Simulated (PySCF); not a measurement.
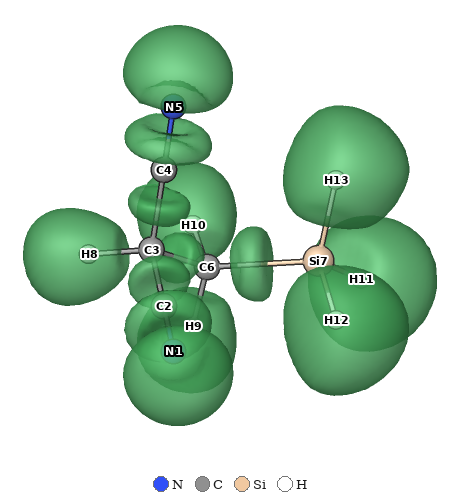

Figure. C4H6N2Si (SMILES N#CC(C#N)C[SiH3]). Isosurface of the electron localisation function at 0.8 (green), seen at a tilt. Only the valence region is drawn (cores and ρ < 0.01 e/Å³ removed).

Geometry: GFN2-xTB.

Level of theory: PySCF 2.14.0, PBE0/pcSseg-1, SCF density, gas phase, non-relativistic.

```tsv
atom	x (Å)	y (Å)	z (Å)
N	1.0122	2.4867	0.9162
C	1.0794	1.4398	0.4656
C	1.1652	0.1195	-0.1241
C	1.3634	-0.8459	0.9375
N	1.5222	-1.6189	1.7627
C	-0.0922	-0.2072	-0.9514
Si	-1.7178	-0.2003	0.0625
H	2.0622	0.0988	-0.7630
H	-0.1576	0.5195	-1.7637
H	0.0537	-1.1860	-1.4125
H	-2.7839	-0.5278	-0.8825
H	-1.9016	1.1344	0.6251
H	-1.6096	-1.2120	1.1098
```

Question: Describe the localisation domains.

Answer: The surface consists of three regions between bonded C–C atoms (shared pairs), two regions between bonded C–N atoms (shared pairs), one region between bonded C–Si atoms (shared pairs), six regions around hydrogen nuclei and two lobes on N, pointing away from the bonds (lone pairs).

Values along some short contacts:
C–N (1.14 Å): the ELF peaks at about 0.85 between the atoms (a multiple bond). C–C (1.45 Å): the ELF peaks at about 0.95 between the atoms, as expected for a covalent bond.

Timing: the PBE0/pcSseg-1 NMR shielding run behind this (13 atoms in its input) took 34 s of wall time on one thread of Arm Neoverse N1, with a peak memory of 0.68 GiB. The host was shared, so the time is rough.
